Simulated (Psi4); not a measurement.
## Polarizability calculation, with input and output: CHF₂O

CHF₂O, multiplicity 2, computed with HCTH/120/aug-cc-pVDZ-DK, UKS (Psi4 1.11).

The geometry comes from this level: PBE0-D4/def2-TZVP.

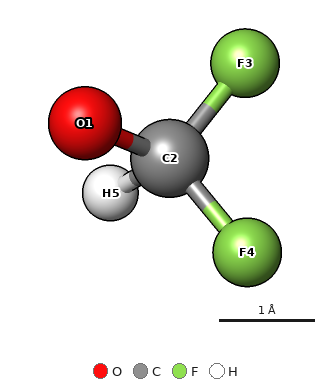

Fig. 1: The input geometry (ball-and-stick view, seen at a tilt; atoms are numbered from 1 in the order of the input). Bond lengths as drawn: C–F 1.35 Å, C–H 1.11 Å and C–O 1.32 Å.

The input (chf2o.py)
```python
import psi4

psi4.set_memory(1600000000)
psi4.set_num_threads(1)
psi4.core.set_output_file('output.dat', False)

molecule = psi4.geometry("""
0 2
O     -0.541600    -0.387700     1.137900
C      0.011000     0.001200     0.004100
F      1.102700    -0.708000    -0.342800
F     -0.825400    -0.034200    -1.051500
H      0.303300     1.055000     0.210800
no_reorient
no_com
""")

psi4.set_options({
    'reference': 'uks',
    'scf_type': 'df',
    'scf_initial_accelerator': 'none',
})

energy_value, wavefunction = psi4.properties("hcth120/aug-cc-pVDZ-DK", properties=['dipole_polarizabilities'], molecule=molecule, return_wfn=True)
print('E =', round(energy_value, 9))
```

Run on 1 thread of Intel Xeon (Sapphire Rapids), 16 GiB of memory available, shared host.

Launch command:
```bash
python chf2o.py
```

Output
```
=> Loading Basis Set <=

    Name: AUG-CC-PVDZ-DK
    Role: ORBITAL
    Keyword: BASIS

         ---------------------------------------------------------
                                   SCF
                              UKS Reference
                        1 Threads,   1525 MiB Core
         ---------------------------------------------------------

  ==> Geometry <==

    Molecular point group: c1
    Full point group: C1

    Geometry (in Angstrom), charge = 0, multiplicity = 2:

       Center              X                  Y                   Z               Mass
    ------------   -----------------  -----------------  -----------------  -----------------
         O           -0.541600000000    -0.387700000000     1.137900000000    15.994914619570
         C            0.011000000000     0.001200000000     0.004100000000    12.000000000000
         F            1.102700000000    -0.708000000000    -0.342800000000    18.998403162730
         F           -0.825400000000    -0.034200000000    -1.051500000000    18.998403162730
         H            0.303300000000     1.055000000000     0.210800000000     1.007825032230

  Running in c1 symmetry.

  Rotational constants: A =      0.31528  B =      0.31317  C =      0.19050 [cm^-1]
  Rotational constants: A =   9451.96462  B =   9388.46815  C =   5710.95841 [MHz]
  Nuclear repulsion =  125.371685221319382

  Charge       = 0
  Multiplicity = 2
  Electrons    = 33
  Nalpha       = 17
  Nbeta        = 16

  ==> Algorithm <==

  SCF Algorithm Type is DF.
  DIIS enabled.
  MOM disabled.
  Fractional occupation disabled.
  Guess Type is SAD.
  Energy threshold   = 1.00e-06
  Density threshold  = 1.00e-06
  Integral threshold = 1.00e-12

  ==> Primary Basis <==

  Basis Set: AUG-CC-PVDZ-DK
    Blend: AUG-CC-PVDZ-DK
    Number of shells: 41
    Number of basis functions: 101
    Number of Cartesian functions: 109
    Spherical Harmonics?: true
    Max angular momentum: 2

  ==> DFT Potential <==

   => LibXC <=

    Version 7.1.2

   => Composite Functional: HCTH120 <=

    HCTH120 GGA Exchange-Correlation Functional

    Deriv               =              1
    GGA                 =           TRUE
    Meta                =          FALSE

    Exchange Hybrid     =          FALSE
    MP2 Hybrid          =          FALSE

   => Exchange-Correlation Functionals <=

    1.0000         HCTH/120

   => LibXC Density Thresholds  <==

    XC_GGA_XC_HCTH_120:  1.00E-14

   => Molecular Quadrature <=

    Radial Scheme          =       TREUTLER
    Pruning Scheme         =           NONE
    Nuclear Scheme         =       TREUTLER

    Blocking Scheme        =         OCTREE
    BS radius alpha        =              1
    Pruning alpha          =              1
    Radial Points          =             75
    Spherical Points       =            302
    Total Points           =         110006
    Total Blocks           =            880
    Max Points             =            256
    Max Functions          =            101
    Weights Tolerance      =       1.00E-15

   => Loading Basis Set <=

    Name: (AUG-CC-PVDZ-DK AUX)
    Role: JKFIT
    Keyword: DF_BASIS_SCF

  ==> Integral Setup <==

  DFHelper Memory: AOs need 0.028 GiB; user supplied 0.811 GiB.
  SCF_SUBTYPE=INCORE selected. In-core MEM_DF algorithm will be used.
  Using in-core AOs.

  ==> MemDFJK: Density-Fitted J/K Matrices <==

    J tasked:                   Yes
    K tasked:                    No
    wK tasked:                   No
    Memory [MiB]:               830
    Algorithm:                 Core
    Schwarz Cutoff:           1E-12
    Mask sparsity (%):       0.0000
    Fitting Condition:        1E-10

   => Auxiliary Basis Set <=

  Basis Set: (AUG-CC-PVDZ-DK AUX)
    Blend: DEF2-UNIVERSAL-JKFIT
    Number of shells: 106
    Number of basis functions: 324
    Number of Cartesian functions: 388
    Spherical Harmonics?: true
    Max angular momentum: 4

  Cached 100.0% of DFT collocation blocks in 0.307 [GiB].

  Minimum eigenvalue in the overlap matrix is 6.9807530767E-04.
  Reciprocal condition number of the overlap matrix is 9.0916406087E-05.
    Using symmetric orthogonalization.

  ==> Pre-Iterations <==

  SCF Guess: Superposition of Atomic Densities via on-the-fly atomic UHF (no occupation information).

   -------------------------
    Irrep   Nso     Nmo
   -------------------------
     A        101     101
   -------------------------
    Total     101     101
   -------------------------

  ==> Iterations <==

                           Total Energy        Delta E     RMS |[F,P]|

   @DF-UKS iter SAD:  -313.19258981610869   -3.13193e+02   0.00000e+00
   @DF-UKS iter   1:  -313.37977645761441   -1.87187e-01   5.41435e-03 DIIS
   @DF-UKS iter   2:  -313.15402161518932    2.25755e-01   8.98187e-03 DIIS
   @DF-UKS iter   3:  -313.48234191741722   -3.28320e-01   2.19566e-03 DIIS
   @DF-UKS iter   4:  -313.50134682540630   -1.90049e-02   9.43760e-04 DIIS
   @DF-UKS iter   5:  -313.50433993654508   -2.99311e-03   3.93406e-04 DIIS
   @DF-UKS iter   6:  -313.50492294631118   -5.83010e-04   8.32238e-05 DIIS
   @DF-UKS iter   7:  -313.50495522764606   -3.22813e-05   2.16921e-05 DIIS
   @DF-UKS iter   8:  -313.50495766797161   -2.44033e-06   4.61891e-06 DIIS
   @DF-UKS iter   9:  -313.50495776996962   -1.01998e-07   1.14166e-06 DIIS
   @DF-UKS iter  10:  -313.50495777647802   -6.50840e-09   2.70928e-07 DIIS
  Energy and wave function converged.

  ==> Post-Iterations <==

   Electrons on quadrature grid:
      Nalpha   =   16.9999980888 ; deviation = -1.911e-06
      Nbeta    =   15.9999976446 ; deviation = -2.355e-06
      Ntotal   =   32.9999957334 ; deviation = -4.267e-06

   @Spin Contamination Metric:   4.144771508E-03
   @S^2 Expected:                7.500000000E-01
   @S^2 Observed:                7.541447715E-01
   @S   Expected:                5.000000000E-01
   @S   Observed:                5.000000000E-01

    Orbital Energies [Eh]
    ---------------------

    Alpha Occupied:

       1A    -24.294636     2A    -24.294630     3A    -18.858869
       4A    -10.140879     5A     -1.217785     6A     -1.150545
       7A     -1.026303     8A     -0.653644     9A     -0.563588
      10A     -0.545430    11A     -0.508395    12A     -0.419331
      13A     -0.405002    14A     -0.383081    15A     -0.382549
      16A     -0.345061    17A     -0.329568

    Alpha Virtual:

      18A     -0.022284    19A      0.017836    20A      0.024597
      21A      0.028168    22A      0.083028    23A      0.097981
      24A      0.110505    25A      0.122090    26A      0.126820
      27A      0.143015    28A      0.151834    29A      0.154225
      30A      0.180349    31A      0.202647    32A      0.227023
      33A      0.238205    34A      0.244652    35A      0.249296
      36A      0.285704    37A      0.297071    38A      0.324556
      39A      0.376144    40A      0.380745    41A      0.414125
      42A      0.456450    43A      0.488588    44A      0.489568
      45A      0.550919    46A      0.552679    47A      0.616272
      48A      0.651258    49A      0.719528    50A      0.802549
      51A      0.866834    52A      0.891768    53A      0.942838
      54A      0.954621    55A      1.064473    56A      1.111482
      57A      1.121240    58A      1.180753    59A      1.193003
      60A      1.204947    61A      1.214758    62A      1.247582
      63A      1.280777    64A      1.339992    65A      1.372499
      66A      1.429747    67A      1.430210    68A      1.447129
      69A      1.467173    70A      1.470586    71A      1.548210
      72A      1.555875    73A      1.650760    74A      1.804498
      75A      1.821058    76A      1.865658    77A      1.881523
      78A      2.024542    79A      2.107702    80A      2.147261
      81A      2.249647    82A      2.269805    83A      2.352786
      84A      2.585970    85A      2.955371    86A      3.105829
      87A      3.129089    88A      3.153569    89A      3.224379
      90A      3.271086    91A      3.371938    92A      4.340793
      93A      4.353747    94A      4.362786    95A      4.386784
      96A      4.406883    97A      4.439713    98A      4.467343
      99A      4.506489   100A      4.509880   101A      4.635729

    Beta Occupied:

       1A    -24.294146     2A    -24.294139     3A    -18.846720
       4A    -10.141116     5A     -1.214600     6A     -1.148632
       7A     -0.977258     8A     -0.640793     9A     -0.550097
      10A     -0.542549    11A     -0.487676    12A     -0.407291
      13A     -0.402200    14A     -0.380684    15A     -0.356326
      16A     -0.303332

    Beta Virtual:

      17A     -0.264992    18A     -0.017444    19A      0.023679
      20A      0.026940    21A      0.032439    22A      0.087659
      23A      0.097979    24A      0.114021    25A      0.124116
      26A      0.136998    27A      0.144585    28A      0.155423
      29A      0.160563    30A      0.186249    31A      0.204400
      32A      0.227350    33A      0.241811    34A      0.250458
      35A      0.251496    36A      0.292168    37A      0.295814
      38A      0.330310    39A      0.377258    40A      0.381318
      41A      0.412838    42A      0.458056    43A      0.490695
      44A      0.490819    45A      0.551649    46A      0.555779
      47A      0.621767    48A      0.654644    49A      0.722145
      50A      0.806401    51A      0.885261    52A      0.894463
      53A      0.955450    54A      0.966410    55A      1.073799
      56A      1.126242    57A      1.130143    58A      1.185907
      59A      1.193707    60A      1.214242    61A      1.216126
      62A      1.249661    63A      1.281850    64A      1.344779
      65A      1.374698    66A      1.436515    67A      1.438899
      68A      1.463411    69A      1.474690    70A      1.477726
      71A      1.552026    72A      1.571735    73A      1.652587
      74A      1.812125    75A      1.831586    76A      1.878821
      77A      1.883079    78A      2.028859    79A      2.117110
      80A      2.149736    81A      2.255744    82A      2.276243
      83A      2.366718    84A      2.617564    85A      2.958310
      86A      3.141994    87A      3.194936    88A      3.195081
      89A      3.291077    90A      3.295615    91A      3.412140
      92A      4.342204    93A      4.354523    94A      4.363942
      95A      4.387433    96A      4.408475    97A      4.442116
      98A      4.469895    99A      4.508660   100A      4.512395
     101A      4.637349

    Final Occupation by Irrep:
              A
    DOCC [    16 ]
    SOCC [     1 ]
    NA   [    17 ]
    NB   [    16 ]

  @DF-UKS Final Energy:  -313.50495777647802

   => Energetics <=

    Nuclear Repulsion Energy =            125.3716852213193818
    One-Electron Energy =                -682.3829434495791020
    Two-Electron Energy =                 278.7559254924804577
    DFT Exchange-Correlation Energy =     -35.2496250406987102
    Empirical Dispersion Energy =           0.0000000000000000
    VV10 Nonlocal Energy =                  0.0000000000000000
    Total Energy =                       -313.5049577764780224

  UHF NO Occupations:
  HONO-2 :   15  A 1.9994528
  HONO-1 :   16  A 1.9993870
  HONO-0 :   17  A 1.0000000
  LUNO+0 :   18  A 0.0006130
  LUNO+1 :   19  A 0.0005472
  LUNO+2 :   20  A 0.0005311
  LUNO+3 :   21  A 0.0003563

Computation Completed

Properties will be evaluated at   0.000000,   0.000000,   0.000000 [a0]

Properties computed using the HCTH120 density matrix

 Multipole Moments:

 ------------------------------------------------------------------------------------
     Multipole            Electronic (a.u.)      Nuclear  (a.u.)        Total (a.u.)
 ------------------------------------------------------------------------------------

 L = 1.  Multiply by 2.5417464519 to convert [e a0] to [Debye]
 Dipole X            :          2.9475250           -2.7737400            0.1737850
 Dipole Y            :         17.0448763          -16.4769000            0.5679763
 Dipole Z            :          6.1333683           -6.0662098            0.0671585
 Magnitude           :                                                    0.5977529

 ------------------------------------------------------------------------------------

         ---------------------------------------------------------
                       CPSCF Linear Response Solver
         ---------------------------------------------------------

   ==> Requested Responses <==

    Dipole polarizabilities

   ==> Coupled-Perturbed UKS Solver <==

    Maxiter             =         100
    Convergence         =   1.000E-06
    Number of equations =           6
   -----------------------------------------------------
     Iter   Residual RMS      Max RMS  Remain  Time [s]
   -----------------------------------------------------
    Guess      2.969e+00    3.153e+00       3         1
        1      1.394e+00    1.545e+00       3         3
        2      3.592e-01    4.186e-01       3         5
        3      1.580e-01    1.713e-01       3         6
        4      4.503e-02    5.519e-02       3         8
        5      2.616e-02    4.084e-02       3        10
        6      1.658e-02    2.429e-02       3        12
        7      7.463e-03    8.797e-03       3        13
        8      2.806e-03    3.273e-03       3        15
        9      8.383e-04    9.661e-04       3        17
       10      2.240e-04    2.443e-04       3        18
       11      4.757e-05    5.473e-05       3        20
       12      1.118e-05    1.343e-05       3        22
       13      1.943e-06    2.102e-06       3        23
       14      4.115e-07    4.795e-07       0        25
   -----------------------------------------------------

    Solver has converged.

   ==> Response Properties <==

    => Dipole polarizabilities <=

              X          Y          Z
    ----- ---------- ---------- ----------
      X     22.49747   -0.11751   -1.44677
      Y     -0.11751   20.23845   -1.36190
      Z     -1.44677   -1.36190   24.64876

	total time  =         31 seconds =       0.52 minutes
```

Results in brief

| quantity | value |
| --- | --- |
| outcome | converged |
| total energy | −313.504958 hartree |
| basis functions | 101 |
| ⟨S²⟩ | 0.754 |
| dipole moment | 1.52 D |
| wall time | 33 s |
| peak memory | 0.53 GiB |

Notes

Settings chosen away from the usual ones: scf_initial_accelerator set to none.
